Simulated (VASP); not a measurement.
# Which magnetic order does linear Pd chain, spacing 2.395 A take?

Aim: compare collinear orders of linear Pd chain, spacing 2.395 A.

Calculated with VASP 6.6.1; LDA, DFT+U (Pd d 2 eV), spin-polarised, from parallel moments; plane waves and PAW (Pd), in the first sound run; inputs show where later runs differ.

## (1) Starting point

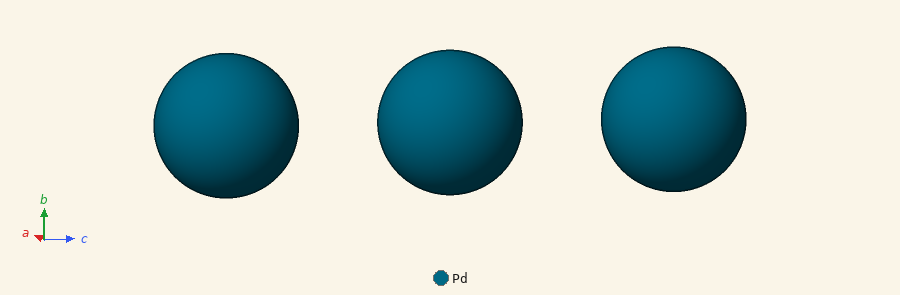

Start, viewed from the side, with the c axis across the page; palladium blue. Some periodic images of atoms are drawn too.

The cell holds 2 atoms: 2 Pd. Its edges and angles: a = 12.000 Å, b = 12.000 Å, c = 4.790 Å, α = 90.0°, β = 90.0°, γ = 90.0°. It derives from Pd (linear Pd chain, spacing 2.395 A), repeated 1×1×2. model lattice. Vacuum lies along a and b. The structure's axis is c.

## (2) Magnetic order, start order fm, signs ++

Each run starts from other signs of the moments at the same geometry and cutoff; gentle mixing helps it keep them. Any wave vector in a name is a fraction of the reciprocal vectors of the first cell as typed.

INCAR reads:

```
SYSTEM = Pd
PREC = Normal
ENCUT = 350
EDIFF = 1E-06
NELM = 150
ISMEAR = 1
SIGMA = 0.1
LREAL = .FALSE.
ALGO = Normal
GGA = CA
NBANDS = 19
ISPIN = 2
MAGMOM = 1 1
LDAU = .TRUE.
LDAUTYPE = 2
LDAUL = 2
LDAUU = 2
LDAUJ = 0
LDAUPRINT = 1
LASPH = .TRUE.
LMAXMIX = 4
LORBIT = 11
LWAVE = .FALSE.
LCHARG = .TRUE.
NCORE = 2
AMIX = 0.2
BMIX = 1E-04
AMIX_MAG = 0.8
BMIX_MAG = 1E-04
```

POSCAR reads:

```
Pd
1.0
   12.0000000000      0.0000000000      0.0000000000
    0.0000000000     12.0000000000      0.0000000000
    0.0000000000      0.0000000000      4.7900000000
Pd
2
Direct
    0.5000000000      0.5000000000      0.0000000000
    0.5000000000      0.5000000000      0.5000000000
```

KPOINTS reads:

```
Automatic mesh
0
Gamma
1 1 9
0 0 0
```

The projector-augmented-wave data sets are Pd (LDA family, release 64).

The run is started by

```sh
$ mpirun -np 2 vasp_std
```

Output:

```text
[banner, memory and clock lines left out]
running    2 mpi-ranks, on    1 nodes
 distrk:  each k-point on    2 cores,    1 groups
 distr:  one band on    2 cores,    1 groups

 POSCAR found type information on POSCAR Pd
 POSCAR found :  1 types and       2 ions
 LDA part: xc-table for (Slater(with rela. corr.)+CA(PZ))
 , standard interpolation
 POSCAR, INCAR and KPOINTS ok, starting setup
 FFT: planning ... GRIDC
 FFT: planning ... GRID_SOFT
 FFT: planning ... GRID
 WAVECAR not read
 entering main loop
       N       E                     dE             d eps       ncg     rms          rms(c)
DAV:   1     0.152319466636E+03    0.15232E+03   -0.37539E+03   380   0.480E+02
DAV:   2     0.170151023966E+02   -0.13530E+03   -0.12410E+03   733   0.876E+01
DAV:   3    -0.410826795093E+01   -0.21123E+02   -0.19928E+02   427   0.563E+01
DAV:   4    -0.436633879373E+01   -0.25807E+00   -0.25786E+00   425   0.822E+00
DAV:   5    -0.437344238015E+01   -0.71036E-02   -0.71034E-02   427   0.132E+00    0.691E+00
DAV:   6    -0.441130992615E+01   -0.37868E-01   -0.96638E-02   398   0.176E+00    0.504E+00
DAV:   7    -0.438408932358E+01    0.27221E-01   -0.10590E-01   395   0.150E+00    0.297E+00
DAV:   8    -0.437956016443E+01    0.45292E-02   -0.28917E-02   389   0.111E+00    0.642E-01
DAV:   9    -0.437915822788E+01    0.40194E-03   -0.65620E-03   397   0.474E-01    0.309E-01
DAV:  10    -0.438038298235E+01   -0.12248E-02   -0.10885E-03   392   0.220E-01    0.190E-01
DAV:  11    -0.438047411722E+01   -0.91135E-04   -0.18476E-03   398   0.274E-01    0.114E-01
DAV:  12    -0.438053598172E+01   -0.61864E-04   -0.12610E-04   389   0.583E-02    0.396E-02
DAV:  13    -0.438053707466E+01   -0.10929E-05   -0.59294E-05   389   0.394E-02    0.130E-02
DAV:  14    -0.438053672573E+01    0.34893E-06   -0.50130E-06   401   0.137E-02
   1 F= -.43805367E+01 E0= -.43799188E+01  d E =-.185388E-02  mag=     1.3974
```

The job ended after 16 s (2 MPI ranks of AMD EPYC 7R43, shared host; peak memory 0.31 GiB).

The logs omit lines about the potential files and the build; timing stands in the text.

OUTCAR, selected parts (step 2):

```text
ion  position               nearest neighbor table
   1  0.500  0.500  0.000-   2 2.40   2 2.40
   2  0.500  0.500  0.500-   1 2.40   1 2.40

  LATTYP: Found a simple tetragonal cell.
 ALAT       =    12.0000000000
 C/A-ratio  =     0.3991666667

 Subroutine GETGRP returns: Found 16 space group operations
 (whereof 16 operations were pure point group operations)

The static configuration has the point symmetry D_4h.

 Found      5 irreducible k-points:

   k-points           NKPTS =      5   k-points in BZ     NKDIM =      5   number of bands    NBANDS=     19

   dimension x,y,z NGX =    56 NGY =   56 NGZ =   24
   dimension x,y,z NGXF=   112 NGYF=  112 NGZF=   48

   ENCUT  =  350.0 eV  25.72 Ry    5.07 a.u.  18.31 18.31  7.31*2*pi/ulx,y,z

   NELECT =      20.0000    total number of electrons

 k-points in reciprocal lattice and weights: Automatic mesh
   0.00000000  0.00000000  0.00000000       0.111
   0.00000000  0.00000000  0.11111111       0.222
   0.00000000  0.00000000  0.22222222       0.222
   0.00000000  0.00000000  0.33333333       0.222
   0.00000000  0.00000000  0.44444444       0.222

atom =   1  type =  1  l = 2

 onsite density matrix

spin component  1

  0.9472  0.0000  0.0000  0.0000 -0.0000
  0.0000  0.9449 -0.0000 -0.0000 -0.0000
  0.0000 -0.0000  0.9507 -0.0000  0.0000
  0.0000 -0.0000 -0.0000  0.9449  0.0000
 -0.0000 -0.0000  0.0000  0.0000  0.9473

spin component  2

  0.9455 -0.0000 -0.0000 -0.0000  0.0000
 -0.0000  0.7628  0.0000  0.0000  0.0000
 -0.0000  0.0000  0.6990  0.0000  0.0000
 -0.0000  0.0000  0.0000  0.7628 -0.0000
  0.0000  0.0000  0.0000 -0.0000  0.9456

 occupancies and eigenvectors

  o =  0.6990  v =  0.0000  0.0000  0.0000  0.0000  0.0000  0.0000 -0.0000  1.0000 -0.0000 -0.0000      0.0000  0.0000  0.0000  0.0000  0.0000  0.0000  0.0000  0.0000  0.0000  0.0000
  o =  0.7628  v =  0.0000  0.0000  0.0000  0.0000  0.0000  0.0000 -0.2046 -0.0000 -0.9789 -0.0000      0.0000  0.0000  0.0000  0.0000  0.0000  0.0000  0.0000  0.0000  0.0000  0.0000
  o =  0.7628  v =  0.0000  0.0000  0.0000  0.0000  0.0000  0.0000 -0.9789 -0.0000  0.2046 -0.0000      0.0000  0.0000  0.0000  0.0000  0.0000  0.0000  0.0000  0.0000  0.0000  0.0000
  o =  0.9449  v =  0.0000  0.4199  0.0000 -0.9076  0.0000  0.0000  0.0000  0.0000  0.0000  0.0000      0.0000  0.0000  0.0000  0.0000  0.0000  0.0000  0.0000  0.0000  0.0000  0.0000
  o =  0.9449  v =  0.0000 -0.9076  0.0000 -0.4199  0.0000  0.0000  0.0000  0.0000  0.0000  0.0000      0.0000  0.0000  0.0000  0.0000  0.0000  0.0000  0.0000  0.0000  0.0000  0.0000
  o =  0.9455  v =  0.0000  0.0000  0.0000  0.0000  0.0000  1.0000  0.0000  0.0000  0.0000  0.0000      0.0000  0.0000  0.0000  0.0000  0.0000  0.0000  0.0000  0.0000  0.0000  0.0000
  o =  0.9456  v =  0.0000  0.0000  0.0000  0.0000  0.0000  0.0000  0.0000 -0.0000  0.0000 -1.0000      0.0000  0.0000  0.0000  0.0000  0.0000  0.0000  0.0000  0.0000  0.0000  0.0000
  o =  0.9472  v =  1.0000  0.0000  0.0000  0.0000  0.0000  0.0000  0.0000  0.0000  0.0000  0.0000      0.0000  0.0000  0.0000  0.0000  0.0000  0.0000  0.0000  0.0000  0.0000  0.0000
  o =  0.9473  v =  0.0000  0.0000 -0.0000  0.0000  1.0000  0.0000  0.0000  0.0000  0.0000  0.0000      0.0000  0.0000  0.0000  0.0000  0.0000  0.0000  0.0000  0.0000  0.0000  0.0000
  o =  0.9507  v =  0.0000  0.0000  1.0000  0.0000  0.0000  0.0000  0.0000  0.0000  0.0000  0.0000      0.0000  0.0000  0.0000  0.0000  0.0000  0.0000  0.0000  0.0000  0.0000  0.0000

atom =   2  type =  1  l = 2

 onsite density matrix

spin component  1

  0.9472 -0.0000  0.0000  0.0000  0.0000
 -0.0000  0.9449  0.0000 -0.0000 -0.0000
  0.0000  0.0000  0.9507  0.0000 -0.0000
  0.0000 -0.0000  0.0000  0.9449  0.0000
  0.0000 -0.0000 -0.0000  0.0000  0.9473

spin component  2

  0.9455 -0.0000  0.0000 -0.0000 -0.0000
 -0.0000  0.7628  0.0000 -0.0000  0.0000
  0.0000  0.0000  0.6990 -0.0000  0.0000
 -0.0000 -0.0000 -0.0000  0.7628 -0.0000
 -0.0000  0.0000  0.0000 -0.0000  0.9456

 occupancies and eigenvectors

  o =  0.6990  v =  0.0000  0.0000  0.0000  0.0000  0.0000  0.0000 -0.0000 -1.0000  0.0000  0.0000      0.0000  0.0000  0.0000  0.0000  0.0000  0.0000  0.0000  0.0000  0.0000  0.0000
  o =  0.7628  v =  0.0000  0.0000  0.0000  0.0000  0.0000  0.0000 -0.7212  0.0000  0.6927  0.0000      0.0000  0.0000  0.0000  0.0000  0.0000  0.0000  0.0000  0.0000  0.0000  0.0000
  o =  0.7628  v =  0.0000  0.0000  0.0000  0.0000  0.0000  0.0000  0.6927  0.0000  0.7212 -0.0000      0.0000  0.0000  0.0000  0.0000  0.0000  0.0000  0.0000  0.0000  0.0000  0.0000
  o =  0.9449  v =  0.0000  0.8214  0.0000  0.5704 -0.0000  0.0000  0.0000  0.0000  0.0000  0.0000      0.0000  0.0000  0.0000  0.0000  0.0000  0.0000  0.0000  0.0000  0.0000  0.0000
  o =  0.9449  v =  0.0000 -0.5704 -0.0000  0.8214  0.0000  0.0000  0.0000  0.0000  0.0000  0.0000      0.0000  0.0000  0.0000  0.0000  0.0000  0.0000  0.0000  0.0000  0.0000  0.0000
  o =  0.9455  v =  0.0000  0.0000  0.0000  0.0000  0.0000  1.0000  0.0000  0.0000  0.0000  0.0000      0.0000  0.0000  0.0000  0.0000  0.0000  0.0000  0.0000  0.0000  0.0000  0.0000
  o =  0.9456  v =  0.0000  0.0000  0.0000  0.0000  0.0000  0.0000  0.0000  0.0000 -0.0000  1.0000      0.0000  0.0000  0.0000  0.0000  0.0000  0.0000  0.0000  0.0000  0.0000  0.0000
  o =  0.9472  v =  1.0000  0.0000  0.0000  0.0000  0.0000  0.0000  0.0000  0.0000  0.0000  0.0000      0.0000  0.0000  0.0000  0.0000  0.0000  0.0000  0.0000  0.0000  0.0000  0.0000
  o =  0.9473  v =  0.0000 -0.0000  0.0000  0.0000 -1.0000  0.0000  0.0000  0.0000  0.0000  0.0000      0.0000  0.0000  0.0000  0.0000  0.0000  0.0000  0.0000  0.0000  0.0000  0.0000
  o =  0.9507  v =  0.0000  0.0000 -1.0000 -0.0000 -0.0000  0.0000  0.0000  0.0000  0.0000  0.0000      0.0000  0.0000  0.0000  0.0000  0.0000  0.0000  0.0000  0.0000  0.0000  0.0000

 average (electrostatic) potential at core
       1 -84.0704       2 -84.0704

 E-fermi :  -5.0648

 spin component 1
 k-point     1 :       0.0000    0.0000    0.0000
  band No.  band energies     occupation
    ...
      7      -6.1470      1.00000
      8      -5.6840      1.00000
      9      -5.2937      1.00282
     10      -5.2937      1.00282
     11      -5.2519      1.01185
     12      -1.6147      0.00000
     13      -1.6147      0.00000
     14       0.4030      0.00000
     15       0.4101      0.00000
     16       1.1043      0.00000
    ...

 k-point     2 :       0.0000    0.0000    0.1111
  band No.  band energies     occupation
    ...
      7      -6.1716      1.00000
      8      -5.6186      1.00000
      9      -5.4640      1.00000
     10      -5.4640      1.00000
     11      -5.3777      1.00004
     12      -1.4619      0.00000
     13      -1.4619      0.00000
     14      -0.3284      0.00000
     15       0.4828      0.00000
     16       1.1841      0.00000
    ...

 k-point     3 :       0.0000    0.0000    0.2222
  band No.  band energies     occupation
    ...
      7      -6.2417      1.00000
      8      -5.9008      1.00000
      9      -5.9008      1.00000
     10      -5.7566      1.00000
     11      -5.4203      1.00000
     12      -1.6389      0.00000
     13      -1.0585      0.00000
     14      -1.0585      0.00000
     15       0.7221      0.00000
     16       1.4235      0.00000
    ...

 k-point     4 :       0.0000    0.0000    0.3333
  band No.  band energies     occupation
    ...
      7      -6.4709      1.00000
      8      -6.3903      1.00000
      9      -6.3478      1.00000
     10      -6.3477      1.00000
     11      -5.0808      0.63324
     12      -2.8779      0.00000
     13      -0.4876      0.00000
     14      -0.4876      0.00000
     15       1.1212      0.00000
     16       1.8225      0.00000
    ...

 k-point     5 :       0.0000    0.0000    0.4444
  band No.  band energies     occupation
    ...
      6      -7.0712      1.00000
      7      -6.6082      1.00000
      8      -6.6081      1.00000
      9      -6.4755      1.00000
     10      -6.4753      1.00000
     11      -4.5773     -0.00000
     12      -3.8622     -0.00000
     13       0.2105      0.00000
     14       0.2105      0.00000
     15       1.0274      0.00000
    ...

 spin component 2
 k-point     1 :       0.0000    0.0000    0.0000
  band No.  band energies     occupation
    ...
      4      -6.6148      1.00000
      5      -6.6144      1.00000
      6      -5.8325      1.00000
      7      -5.8323      1.00000
      8      -5.4339      1.00000
      9      -4.4666     -0.00000
     10      -4.4666     -0.00000
     11      -4.3637     -0.00000
     12      -1.5320      0.00000
     13      -1.5320      0.00000
    ...

  Total       -0.2800520     -0.2800520     -2.3313632      0.0000000      0.0000000     -0.0000000
  in kB       -0.6505059     -0.6505059     -5.4153000      0.0000000      0.0000000     -0.0000000
  external PRESSURE =      -2.2387706 kB  Pullay stress =       0.0000000 kB

  energy-cutoff  :      350.00
  volume of cell :      689.76
      direct lattice vectors                 reciprocal lattice vectors
    12.000000000  0.000000000  0.000000000     0.083333333  0.000000000  0.000000000
     0.000000000 12.000000000  0.000000000     0.000000000  0.083333333  0.000000000
     0.000000000  0.000000000  4.790000000     0.000000000  0.000000000  0.208768267

 POSITION                                       TOTAL-FORCE (eV/Angst)
 -----------------------------------------------------------------------------------
      6.00000      6.00000      0.00000         0.000000     -0.000000      0.000000
      6.00000      6.00000      2.39500        -0.000000      0.000000      0.000000
 -----------------------------------------------------------------------------------
    total drift:                                0.000000      0.000000      0.000000

  FREE ENERGIE OF THE ION-ELECTRON SYSTEM (eV)
  ---------------------------------------------------
  free  energy   TOTEN  =        -4.3805367257 eV

  energy  without entropy=       -4.3786828424  energy(sigma->0) =       -4.37991876

 total charge
# of ion       s       p       d       tot
------------------------------------------
    1        0.395   0.143   8.808   9.346
    2        0.395   0.143   8.808   9.346
--------------------------------------------------
tot          0.789   0.286  17.616  18.691

 magnetization (x)
# of ion       s       p       d       tot
------------------------------------------
    1        0.055   0.001   0.618   0.675
    2        0.055   0.001   0.618   0.675
--------------------------------------------------
tot          0.111   0.002   1.236   1.349

[... 4 further parts left out ...]
```

A U on the itinerant d states of such a compound is hard to justify; it moves the bands at the Fermi level and favours large moments.

This step gave:

| Property | Result |
| --- | --- |
| electronic cycles | 14 |
| electrons | 20 |
| free energy (TOTEN) | -4.381 eV |
| energy at zero smearing | -4.380 eV |
| Fermi energy | -5.065 eV |
| moment of the cell, from the last line of the log | 1.4 μB |
| metallic | yes |

Spin moment in the PAW sphere by atom:

```
atom  spin moment in the PAW sphere (μB)
 Pd1                               0.675
 Pd2                               0.675
```

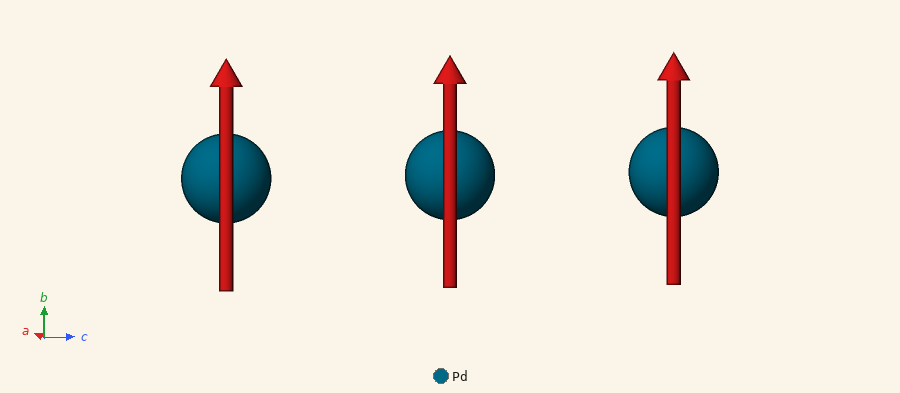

Spin moment in the PAW sphere as arrows, the longest 0.675 μB. Up and down stand for the sign. Arrows give size and sign along the axis of quantisation, drawn up and down the page. Some periodic images of atoms are drawn too.

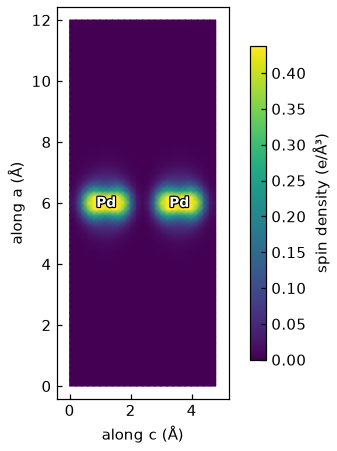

Spin density in the ca plane at fractional y = 0.500, with atoms of Pd within 0.2 Å of it. The map starts off the cell's origin, so that atoms lie inside it.

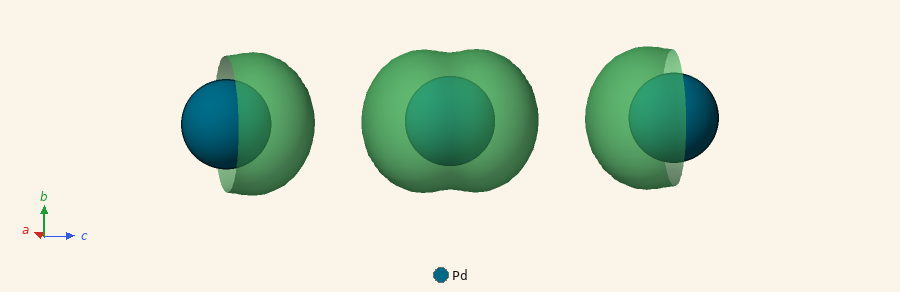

Surface of spin density = 0.07 e/Å³, which holds about 70 % of the integral of its size.

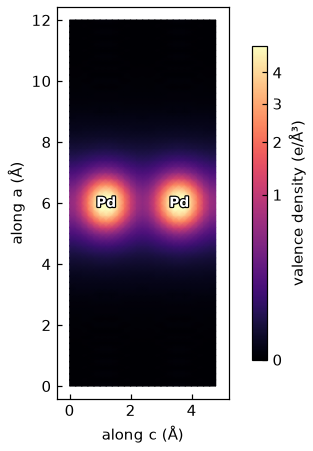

Valence density in the ca plane at fractional y = 0.500, with atoms of Pd within 0.2 Å of it. It is the smooth field of the valence electrons, not physical close to the nuclei. The map starts off the cell's origin, so that atoms lie inside it. The colour scale is stretched toward low values.

The largest moment at the end is 0.68 μB, and the moments of the cell sum to 1.40 μB.

[end of part 1 of 3]

[Lines on the potential files, build, host, timing and source positions are cut from VASP's logs without a mark.]

[Logs are printed without paths, hosts, clocks, repeated set-up lines and the standing remarks that a program may print on its own settings, such as how far it seeks lower states.]

[Hosts, paths, dates, database ids (printed as entryN), source tags and the programs' standing remarks are cut or masked in the printed files.]

[Runs that stopped without an error message from VASP are left out.]

[In band tables of VASP the shares of atoms and orbitals are scaled to a sum of 1 inside the atoms' spheres.]
